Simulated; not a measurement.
**Geometry relaxation of TiH3BrCl2O2**

The run: geometry relaxation of TiH3BrCl2O2. Method and program: RKS PBE/def2-SVP.

The input holds or restrains some coordinates. It belongs to a series of runs on one base structure; here: pulled along the bonds that form and break, towards end A. Figures and captions count atoms from 1; the log counts them from 0 in places.

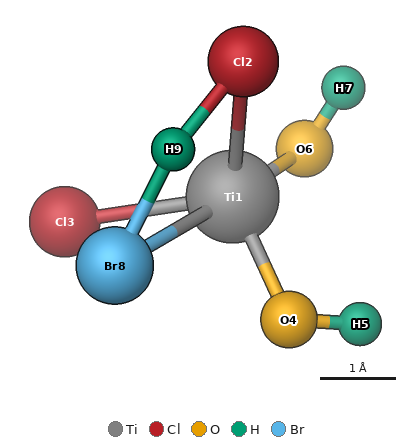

Fig. 1: The structure as given in the input (ball-and-stick view, seen at a tilt; atoms are numbered from 1 in the order of the input). Sticks mark near contacts.

Input:
```yaml
crystal:
  periodic: [false, false, false]
  atoms:
    - { symbol: Ti, position_ang: [0.0, 0.0, 0.0] }
    - { symbol: Cl, position_ang: [0.0, 0.0, 2.72] }
    - { symbol: Cl, position_ang: [2.2349, 0.0, -0.7892] }
    - { symbol: O, position_ang: [-0.9043, 1.5667, -0.6394] }
    - { symbol: H, position_ang: [-1.8621, 1.336, -0.8617] }
    - { symbol: O, position_ang: [-0.9043, -1.5667, -0.6394] }
    - { symbol: H, position_ang: [-1.359, -2.0324, 0.133] }
    - { symbol: Br, position_ang: [1.4947, 2.2541, 0.8987] }
    - { symbol: H, position_ang: [0.8411, 1.2685, 2.2375] }
basis:
  gaussian: { orbitals: def2-SVP }
hamiltonian:
  xc: pbe
relax:
  f_tol: 0.15
  max_steps: 25
  restrain:
    - { distance: [0, 7], at: 3.75, k: 30.0 }
    - { distance: [8, 1], at: 2.57, k: 30.0 }
    - { distance: [0, 1], at: 2.37, k: 30.0 }
    - { distance: [8, 7], at: 1.55, k: 30.0 }
```

Run as:
```bash
dft run input.yaml --threads 4 --pin off --max-ram 5120MiB --backend cpu --events-out ev --progress --plain --runs-dir out
```

Output:
```
The last accepted step is kept in [file] (removed where the run ends without a failure and the disk answers)
Engine: dft, aarch64-unknown-linux-gnu
Functional definition: PBE
  parameter kappa = 0.804
  parameter beta = 0.06672455060314922
  exchange = pbe_x(kappa = kappa, mu = beta*pi^2/3)
  correlation = pbe_c(beta = beta)
1575 factors; their error is unknown
mean field evaluation 1: about -122286.1209 eV, gradient 8.7e1 eV
mean field evaluation 2: about -121645.1308 eV, gradient 4.3e2 eV
mean field evaluation 4: about -122084.7538 eV, gradient 3.1e2 eV
mean field evaluation 8: about -122289.4540 eV, gradient 8.1e1 eV
mean field evaluation 16: about -122301.3170 eV, gradient 1.6e-5 eV
mean field evaluation 32: about -122301.1971 eV, gradient 1.7e0 eV
mean field -122301.31702822 eV, -4494.4905019771 hartree, gradient 1.6e-5 eV, S^2 0.000000; 3 other end points of the search recorded, 0 dependent functions left out
the calculation of the forces begins
reference -122301.31712755 eV, -4494.4905056272 hartree; 55, 55 occupied and 87, 87 virtual orbitals, 1575 factors
relax step   1: F+E_penalty+E_count = -122301.31702822 eV  Δ(F+E_penalty+E_count) = +0.000e0 eV  max|allowed force component| = 2.900e0 eV/Å  E_restraint = 29.03472107 eV  max|allowed force component, restraints' pulls added| = 2.752e1 eV/Å  Δτ_max = 0.0000 Å  (117 SCF iters, accepted)
  distance Ti 0 - Br 7 = 2.8500 Å
  distance H 8 - Cl 1 = 1.5967 Å
  distance Ti 0 - Cl 1 = 2.7200 Å
  distance H 8 - Br 7 = 1.7863 Å
these checks for a lower state are left out or cut short: starts, cluster_reference, orbital_swaps, neighbouring_geometries, increment
1575 factors; their error is unknown
mean field -122301.62995640 eV, -4494.5020018754 hartree, gradient 2.3e-5 eV, S^2 0.000000; 0 other end points of the search recorded, 0 dependent functions left out
[... from here on the field's lines of each further geometry are left out, up to the last ...]
relax step   2: F+E_penalty+E_count = -122301.62995640 eV  Δ(F+E_penalty+E_count) = -3.129e-1 eV  max|allowed force component| = 3.073e0 eV/Å  E_restraint = 13.04589458 eV  max|allowed force component, restraints' pulls added| = 1.852e1 eV/Å  Δτ_max = 0.1921 Å  (49 SCF iters, accepted)
relax step   3: F+E_penalty+E_count = -122301.95820285 eV  Δ(F+E_penalty+E_count) = -3.282e-1 eV  max|allowed force component| = 4.363e0 eV/Å  E_restraint = 3.97332243 eV  max|allowed force component, restraints' pulls added| = 8.570e0 eV/Å  Δτ_max = 0.1911 Å  (41 SCF iters, accepted)
relax step   4: F+E_penalty+E_count = -122302.66387108 eV  Δ(F+E_penalty+E_count) = -7.057e-1 eV  max|allowed force component| = 3.958e0 eV/Å  E_restraint = 0.40972362 eV  max|allowed force component, restraints' pulls added| = 3.746e0 eV/Å  Δτ_max = 0.1949 Å  (40 SCF iters, accepted)
relax step   5: F+E_penalty+E_count = -122303.36092211 eV  Δ(F+E_penalty+E_count) = -6.971e-1 eV  max|allowed force component| = 1.183e0 eV/Å  E_restraint = 0.04832077 eV  max|allowed force component, restraints' pulls added| = 1.260e0 eV/Å  Δτ_max = 0.1925 Å  (37 SCF iters, accepted)
relax step   6: F+E_penalty+E_count = -122303.43019866 eV  Δ(F+E_penalty+E_count) = -6.928e-2 eV  max|allowed force component| = 9.404e-1 eV/Å  E_restraint = 0.04359664 eV  max|allowed force component, restraints' pulls added| = 4.531e-1 eV/Å  Δτ_max = 0.1998 Å  (39 SCF iters, accepted)
relax step   7: F+E_penalty+E_count = -122303.46449643 eV  Δ(F+E_penalty+E_count) = -3.430e-2 eV  max|allowed force component| = 9.736e-1 eV/Å  E_restraint = 0.04314977 eV  max|allowed force component, restraints' pulls added| = 3.188e-1 eV/Å  Δτ_max = 0.1895 Å  (39 SCF iters, accepted)
relax step   8: F+E_penalty+E_count = -122303.48108690 eV  Δ(F+E_penalty+E_count) = -1.659e-2 eV  max|allowed force component| = 9.521e-1 eV/Å  E_restraint = 0.04547435 eV  max|allowed force component, restraints' pulls added| = 1.574e-1 eV/Å  Δτ_max = 0.0896 Å  (32 SCF iters, accepted)
relax step   9: F+E_penalty+E_count = -122303.48355523 eV  Δ(F+E_penalty+E_count) = -2.468e-3 eV  max|allowed force component| = 9.483e-1 eV/Å  E_restraint = 0.04568929 eV  max|allowed force component, restraints' pulls added| = 1.780e-1 eV/Å  Δτ_max = 0.0546 Å  (33 SCF iters, accepted)
relax step  10: F+E_penalty+E_count = -122303.48434095 eV  Δ(F+E_penalty+E_count) = -7.857e-4 eV  max|allowed force component| = 9.335e-1 eV/Å  E_restraint = 0.04546904 eV  max|allowed force component, restraints' pulls added| = 3.892e-1 eV/Å  Δτ_max = 0.0526 Å  (34 SCF iters, accepted)
relax step  11: F+E_penalty+E_count = -122303.49303562 eV  Δ(F+E_penalty+E_count) = -8.695e-3 eV  max|allowed force component| = 9.561e-1 eV/Å  E_restraint = 0.04244051 eV  max|allowed force component, restraints' pulls added| = 7.339e-2 eV/Å  Δτ_max = 0.1160 Å  (33 SCF iters, accepted)
relax step  12: F+E_penalty+E_count = -122303.39609167 eV  Δ(F+E_penalty+E_count) = +9.694e-2 eV  max|allowed force component| = 2.719e0 eV/Å  E_restraint = 0.03432870 eV  max|allowed force component, restraints' pulls added| = 2.719e0 eV/Å  Δτ_max = 0.1976 Å  (38 SCF iters, rejected (line search))
the calculation of the forces begins
reference -122303.49521578 eV, -4494.5705488933 hartree; 55, 55 occupied and 87, 87 virtual orbitals, 1575 factors
relax step  13: F+E_penalty+E_count = -122303.49511748 eV  Δ(F+E_penalty+E_count) = -2.082e-3 eV  max|allowed force component| = 9.527e-1 eV/Å  E_restraint = 0.04288626 eV  max|allowed force component, restraints' pulls added| = 8.975e-2 eV/Å  Δτ_max = 0.0323 Å  (33 SCF iters, accepted)
  distance Ti 0 - Br 7 = 3.7533 Å
  distance H 8 - Cl 1 = 2.5659 Å
  distance Ti 0 - Cl 1 = 2.3388 Å
  distance H 8 - Br 7 = 1.5069 Å
1575 factors; their error is unknown
mean field evaluation 128: about -121860.6413 eV, gradient 4.3e2 eV
```

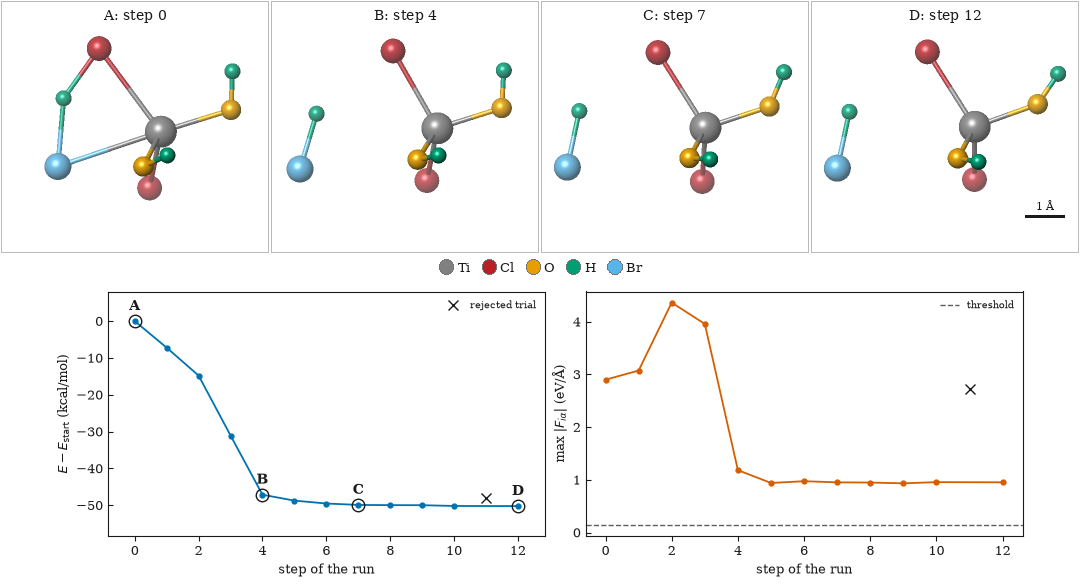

Fig. 2: Frames of the restrained relaxation (ball-and-stick view, seen at a tilt) above the curves, on which the letters mark them (the first geometry is step 0 here and step 1 in the log).

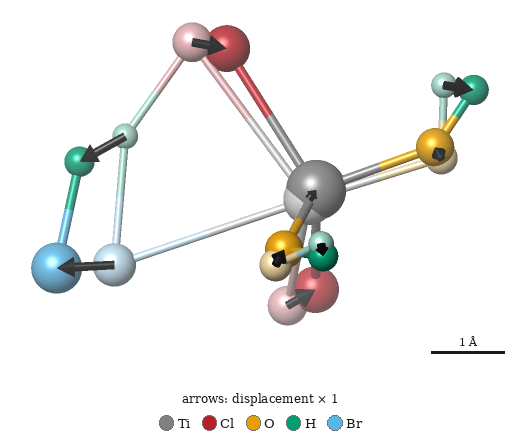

Fig. 3: Start (faint) and end (solid) with the displacements as black arrows, at true length (ball-and-stick view, seen at a tilt). The two geometries are laid on each other by the best rigid fit. The atom that moves furthest after the best rigid fit is Br8 (0.80 Å). Largest moves by element: Br 0.80 Å, H 0.72 Å, Cl 0.49 Å, O 0.27 Å, Ti 0.16 Å. Among the contacts that change: Cl2–H9 1.597 → 2.566 Å, Ti1–Br8 2.850 → 3.753 Å, Ti1–Cl2 2.720 → 2.339 Å, Br8–H9 1.786 → 1.507 Å. Bonds break: Ti1–Br8 (2.85 → 3.75 Å). Among the angles that change: Ti1–O6–H7 109.5° → 139.4°, Ti1–O4–H5 109.5° → 127.5°, Cl2–Ti1–O6 109.5° → 103.4°. Over 12 geometry steps the energy falls by 50.2 kcal/mol. The largest force component goes from 2.9 to 0.95 eV/Å. The line search rejected the trial step at point 11 (counted from 0) and went back. (Atoms are counted from 1 in the order of the input.)

```
mean field -122303.49511748 eV, -4494.5705452808 hartree, gradient 1.2e-5 eV, S^2 0.000000; 1 other end points of the search recorded, 0 dependent functions left out
the calculation of the forces begins
reference -122303.49521578 eV, -4494.5705488933 hartree; 55, 55 occupied and 87, 87 virtual orbitals, 1575 factors
Total energy: -122303.49521578 eV, -4494.5705488933 hartree
Atom 0 at    -0.096160    -0.132071     0.045890 Å, force     0.014110    -0.143124     0.915919 eV/Å
Atom 1 at    -0.088583    -0.309318     2.377933 Å, force     0.059587     0.190241    -0.952722 eV/Å
Atom 2 at     1.905607    -0.351503    -0.863125 Å, force    -0.031885     0.005154     0.019314 eV/Å
Atom 3 at    -0.927374     1.326544    -0.526382 Å, force     0.017707    -0.037424     0.002796 eV/Å
Atom 4 at    -1.775078     1.378097    -1.005927 Å, force    -0.017486     0.012699    -0.009142 eV/Å
Atom 5 at    -1.065565    -1.506608    -0.463374 Å, force    -0.089753    -0.060060     0.043740 eV/Å
Atom 6 at    -1.375943    -2.363561    -0.115854 Å, force     0.064088     0.069473    -0.052223 eV/Å
Atom 7 at     1.771053     2.872131     1.301238 Å, force    -0.453440    -0.753631     0.901266 eV/Å
Atom 8 at     1.193044     1.912488     2.309100 Å, force     0.437070     0.716671    -0.868948 eV/Å
Dipole moment:    -0.750060    -0.390016    -0.240978 e Å
```

Trajectory as extended XYZ (Å, eV, eV/Å), 13 frames, from step=1 to step=13:
```
9
Properties=species:S:1:pos:R:3:forces:R:3 step=1 energy=-122301.31703
Ti    0.0000    0.0000    0.0000    0.7073   1.4519  -1.4137
Cl    0.0000    0.0000    2.7200   -0.1732  -0.1854  -1.1333
Cl    2.2349    0.0000   -0.7892   -1.7031  -1.2136  -0.3035
O    -0.9043    1.5667   -0.6394   -0.4762  -2.9000   0.5219
H    -1.8621    1.3360   -0.8617    1.0158   0.2857   0.0117
O    -0.9043   -1.5667   -0.6394    0.4634   1.5485   2.4056
H    -1.3590   -2.0324    0.1330    0.3831   0.2857  -1.1060
Br    1.4947    2.2541    0.8987   -0.4262   0.3206   1.7295
H     0.8411    1.2685    2.2375    0.2092   0.4066  -0.7122
9
Properties=species:S:1:pos:R:3:forces:R:3 step=2 energy=-122301.62996
Ti   -0.0733   -0.1025    0.0193    1.6280   2.8100  -0.5238
Cl   -0.0864   -0.1295    2.6674   -0.1335  -0.1290  -1.8222
Cl    2.2106   -0.0133   -0.7898   -2.0547  -1.0231   0.1408
O    -0.9019    1.5300   -0.6299   -0.1250  -3.0729   0.7927
H    -1.8567    1.3382   -0.8630    0.7279   0.2685  -0.0274
O    -0.9106   -1.5717   -0.6304    0.0423   0.7146   1.3391
H    -1.3595   -2.0344    0.1277    0.0489  -0.1157  -0.5910
Br    1.5819    2.3952    0.9957   -0.7529  -0.4178   1.9250
H     0.9370    1.4142    2.1626    0.6188   0.9653  -1.2331
9
Properties=species:S:1:pos:R:3:forces:R:3 step=3 energy=-122301.95820
Ti   -0.1280   -0.1810    0.0490    2.5788   4.3626   0.2082
Cl   -0.1763   -0.2636    2.5881   -0.1189  -0.0988  -2.0506
Cl    2.1787   -0.0260   -0.7832   -2.1558  -0.9025   0.4133
O    -0.8992    1.4871   -0.6157    0.0874  -3.0220   0.9771
H    -1.8506    1.3407   -0.8639    0.4978   0.2088  -0.0618
O    -0.9161   -1.5726   -0.6217   -0.6929  -0.6462   0.2611
H    -1.3617   -2.0398    0.1232   -0.1881  -0.4279  -0.2589
Br    1.6545    2.5122    1.0657   -0.5891  -0.3612   1.4910
H     1.0396    1.5691    2.1180    0.5809   0.8872  -0.9795
9
Properties=species:S:1:pos:R:3:forces:R:3 step=4 energy=-122302.66387
Ti   -0.1392   -0.2140    0.0563    2.3879   3.9582   0.2000
Cl   -0.2466   -0.3655    2.4515   -0.0235   0.0214  -1.5903
Cl    2.1028   -0.0597   -0.7646   -1.8328  -0.6478   0.5046
O    -0.8961    1.4115   -0.5844    0.0688  -2.3631   0.8265
H    -1.8415    1.3375   -0.8663    0.4204   0.1194  -0.0214
O    -0.9368   -1.5871   -0.6162   -0.7786  -0.9122  -0.1103
H    -1.3728   -2.0624    0.1231   -0.2530  -0.4874  -0.1216
Br    1.7453    2.6665    1.1426   -0.4870  -0.4561   1.0874
H     1.1259    1.6995    2.1176    0.4977   0.7676  -0.7750
9
Properties=species:S:1:pos:R:3:forces:R:3 step=5 energy=-122303.36092
Ti   -0.0690   -0.1796   -0.0242   -0.3069   1.1832   0.9368
Cl   -0.2493   -0.3799    2.2954    0.1462   0.1128  -0.9471
Cl    1.9804   -0.1734   -0.7642    0.2589  -0.2009  -0.1955
O    -0.9065    1.3387   -0.5507   -0.0657  -0.8394   0.0822
H    -1.8339    1.2910   -0.8753    0.2655   0.0985   0.0373
O    -0.9772   -1.5792   -0.6058   -0.2102  -0.2599   0.2245
H    -1.3691   -2.0768    0.1471   -0.0733  -0.1598  -0.2654
Br    1.7976    2.8059    1.2647   -0.5156  -0.7672   0.9024
H     1.1679    1.7796    2.1726    0.5012   0.8328  -0.7752
9
Properties=species:S:1:pos:R:3:forces:R:3 step=6 energy=-122303.43020
Ti   -0.0274   -0.1251    0.0046   -0.1350  -0.3809   0.7092
Cl   -0.1545   -0.4018    2.3219    0.1120   0.2639  -0.9404
Cl    1.9993   -0.3617   -0.8285   -0.0036   0.0967  -0.0244
O    -0.9149    1.3004   -0.5689   -0.0726   0.0703   0.0223
H    -1.8434    1.2687   -0.8768    0.1321   0.0560  -0.0326
O    -0.9930   -1.4966   -0.5931   -0.0384  -0.0264   0.4531
H    -1.4062   -2.0742    0.0869    0.0417  -0.0107  -0.2592
Br    1.7472    2.9012    1.3334   -0.5091  -0.9125   0.7393
H     1.1339    1.8153    2.1800    0.4729   0.8435  -0.6673
9
Properties=species:S:1:pos:R:3:forces:R:3 step=7 energy=-122303.46450
Ti   -0.0400   -0.1775    0.0081    0.0085   0.0905   0.8621
Cl   -0.0696   -0.3268    2.3377    0.0286   0.0733  -0.9550
Cl    1.9719   -0.3276   -0.8824   -0.0254  -0.0148  -0.0141
O    -0.8922    1.2875   -0.5298    0.0375  -0.1057   0.0259
H    -1.7820    1.2728   -0.9294   -0.0330   0.0582  -0.0549
O    -1.0177   -1.5356   -0.5707   -0.0400  -0.0659   0.2307
H    -1.5131   -2.1671   -0.0124    0.0208  -0.0218  -0.1176
Br    1.7161    2.8800    1.3044   -0.4402  -0.7899   0.9736
H     1.1677    1.9204    2.3340    0.4431   0.7761  -0.9506
9
Properties=species:S:1:pos:R:3:forces:R:3 step=8 energy=-122303.48109
Ti   -0.0605   -0.1526    0.0202   -0.0364  -0.1070   0.8899
Cl   -0.1159   -0.2932    2.3521    0.0716   0.1030  -0.9521
Cl    1.9538   -0.2862   -0.8672    0.0015  -0.0055  -0.0091
O    -0.9357    1.2802   -0.5482   -0.0040  -0.0021   0.0003
H    -1.8081    1.3044   -0.9830   -0.0117   0.0232  -0.0325
O    -0.9843   -1.5557   -0.5287    0.0077   0.0597   0.1056
H    -1.4964   -2.2218   -0.0354   -0.0109  -0.0578  -0.0272
Br    1.7419    2.8741    1.3173   -0.3785  -0.7858   0.9154
H     1.2460    1.8769    2.3324    0.3607   0.7724  -0.8903
9
Properties=species:S:1:pos:R:3:forces:R:3 step=9 energy=-122303.48355
Ti   -0.0563   -0.1421    0.0051   -0.1191  -0.2156   0.9483
Cl   -0.1143   -0.3129    2.3351    0.1069   0.1809  -0.9204
Cl    1.9590   -0.2748   -0.8914   -0.0428  -0.0226   0.0008
O    -0.9397    1.2792   -0.5729   -0.0497   0.0378  -0.0398
H    -1.8044    1.3430   -1.0214    0.0573  -0.0114   0.0254
O    -0.9928   -1.5579   -0.4749   -0.0129  -0.0170   0.0409
H    -1.4969   -2.2515   -0.0075    0.0862   0.0754  -0.0742
Br    1.7297    2.8793    1.3403   -0.3585  -0.8027   0.8941
H     1.2566    1.8640    2.3472    0.3325   0.7753  -0.8750
9
Properties=species:S:1:pos:R:3:forces:R:3 step=10 energy=-122303.48434
Ti   -0.0566   -0.1420    0.0173   -0.1612  -0.1348   0.9335
Cl   -0.1038   -0.3078    2.3479    0.1062   0.1751  -0.9196
Cl    1.9497   -0.3016   -0.8913   -0.0110  -0.0244  -0.0019
O    -0.9337    1.2786   -0.5694   -0.0165   0.0884  -0.0229
H    -1.8007    1.3376   -1.0139    0.0533  -0.0201   0.0237
O    -1.0246   -1.5287   -0.4675    0.2527   0.3394  -0.2246
H    -1.4688   -2.2735   -0.0461   -0.1983  -0.3892   0.1946
Br    1.7328    2.8840    1.3355   -0.3698  -0.7962   0.8940
H     1.2467    1.8795    2.3470    0.3447   0.7619  -0.8768
9
Properties=species:S:1:pos:R:3:forces:R:3 step=11 energy=-122303.49304
Ti   -0.0841   -0.1375    0.0441   -0.0188  -0.0646   0.8966
Cl   -0.0877   -0.3103    2.3774    0.0737   0.1855  -0.9561
Cl    1.9151   -0.3398   -0.8782   -0.0466  -0.0088   0.0322
O    -0.9250    1.3139   -0.5325    0.0324  -0.0282   0.0171
H    -1.7745    1.3688   -1.0087   -0.0036  -0.0001  -0.0003
O    -1.0594   -1.5073   -0.4610   -0.0530  -0.0374   0.0003
H    -1.4017   -2.3468   -0.1060    0.0336  -0.0079  -0.0199
Br    1.7630    2.8750    1.3081   -0.4424  -0.7572   0.8968
H     1.1954    1.9102    2.3164    0.4247   0.7187  -0.8666
9
Properties=species:S:1:pos:R:3:forces:R:3 step=12 energy=-122303.39609 accepted=F
Ti   -0.1203   -0.1261    0.0744    0.1465   0.0435   0.9270
Cl   -0.0715   -0.3009    2.4095    0.0470   0.2086  -0.9591
Cl    1.8686   -0.4054   -0.8572   -0.0852  -0.0072   0.0516
O    -0.9161    1.3537   -0.5003    0.0109  -0.0789   0.0061
H    -1.7503    1.4131   -1.0036    0.0041   0.0109   0.0150
O    -1.1368   -1.4594   -0.4270   -0.5369  -2.7192   0.4946
H    -1.2826   -2.4674   -0.2076    0.4249   2.5921  -0.5722
Br    1.7954    2.8694    1.2788   -0.5349  -0.7573   0.9504
H     1.1546    1.9492    2.2926    0.5236   0.7074  -0.9134
9
Properties=species:S:1:pos:R:3:forces:R:3 step=13 energy=-122303.49512
Ti   -0.0962   -0.1321    0.0459    0.0141  -0.1431   0.9159
Cl   -0.0886   -0.3093    2.3779    0.0596   0.1902  -0.9527
Cl    1.9056   -0.3515   -0.8631   -0.0319   0.0052   0.0193
O    -0.9274    1.3265   -0.5264    0.0177  -0.0374   0.0028
H    -1.7751    1.3781   -1.0059   -0.0175   0.0127  -0.0091
O    -1.0656   -1.5066   -0.4634   -0.0898  -0.0601   0.0437
H    -1.3759   -2.3636   -0.1159    0.0641   0.0695  -0.0522
Br    1.7711    2.8721    1.3012   -0.4534  -0.7536   0.9013
H     1.1930    1.9125    2.3091    0.4371   0.7167  -0.8689
```

Key numbers:

| quantity | value |
| --- | --- |
| outcome | converged under the restraints of the input |
| total energy | −122303.4952 eV |
| mean-field energy | −122303.4952 eV |
| largest force (length of the vector) at the end, held atoms and coordinates included | 1.259 eV/Å |
| hardware | 4 threads of Arm Neoverse V2, 24 GiB of memory available, shared host |
| wall time | 36 s (CPU time 2.2 min) |
| peak memory | 0.24 GiB |
